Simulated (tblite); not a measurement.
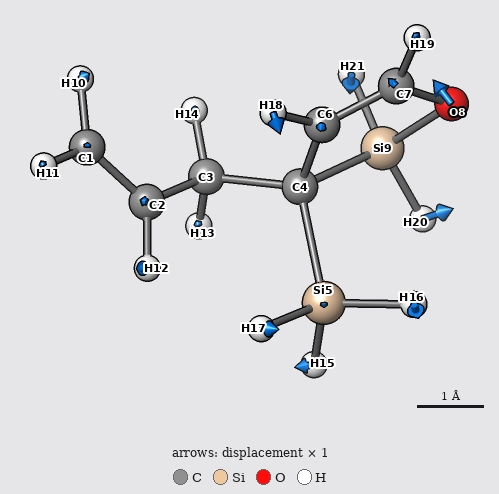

A relaxation of C$_{6}$H$_{12}$OSi$_{2}$. The starting structure is drawn; blue arrows show the displacements, at their true length. The two geometries are superimposed by the best rigid fit.

The picture is a ball-and-stick view, seen at a tilt.

Theory: GFN2-xTB geometry optimisation, gas phase (tblite). 

**What did the optimiser do to the structure, and how much energy did it gain?**

The energy falls by 69.4 kJ/mol in 95 geometry steps. The atom that moves furthest after the best rigid fit is H20 (0.60 Å). Largest moves by element: H 0.60 Å, O 0.50 Å, C 0.18 Å, Si 0.09 Å. Among the contacts that change: O8–Si9 1.766 → 1.646 Å, C4–Si9 1.874 → 1.925 Å, C6–C7 1.275 → 1.322 Å, C6–H18 1.119 → 1.076 Å. Among the angles between lasting bonds that change: C7–O8–Si9 104.4° → 111.9°, C3–C2–H12 122.2° → 115.3°, C2–C3–C4 106.6° → 112.7°. Among other motions, torsion angles change about C4–Si9 by about 20°, O8–Si9 by about 20°. The run took 0.94 s on 1 thread of Arm Neoverse V1, on a shared host.
